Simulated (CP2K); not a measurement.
# 4-chloropyridine: bond lengths and angles

4-chloropyridine (C₅H₄ClN), its geometry optimised with PBE in CP2K. Hydrogen atoms carry no label.

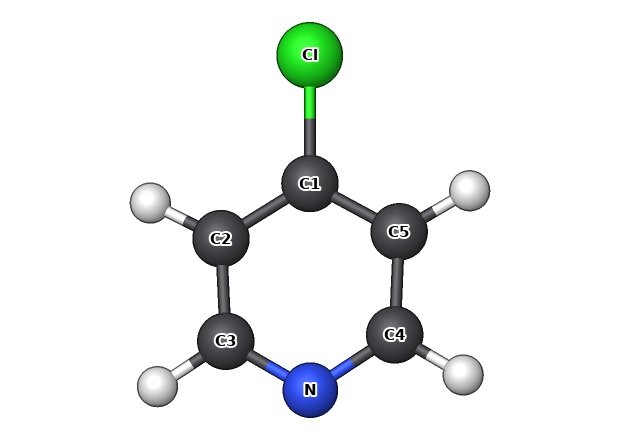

All atoms other than hydrogen lie in one plane, to within 0.01 Å. Among the bonds without hydrogen the shortest is an N–C bond with 1.344 Å, the longest a Cl–C bond with 1.739 Å.

| bond | length (Å) |
| --- | --- |
| Cl–C1 | 1.739 |
| C1–C2 | 1.395 |
| C1–C5 | 1.395 |
| C2–C3 | 1.398 |
| C3–N | 1.345 |
| N–C4 | 1.344 |
| C4–C5 | 1.398 |

```
   angle  degrees
Cl–C1–C2    120.2
Cl–C1–C5    120.2
C2–C1–C5    119.6
C1–C2–C3    117.6
 C2–C3–N    124.4
 C3–N–C4    116.5
 N–C4–C5    124.3
C1–C5–C4    117.7
```

Run time: 3.9 min on 2 threads of Arm Neoverse V1, shared host (CP2K, relaxation, PBE, C5H4ClN, 11 atoms, basis TZV2P-MOLOPT).
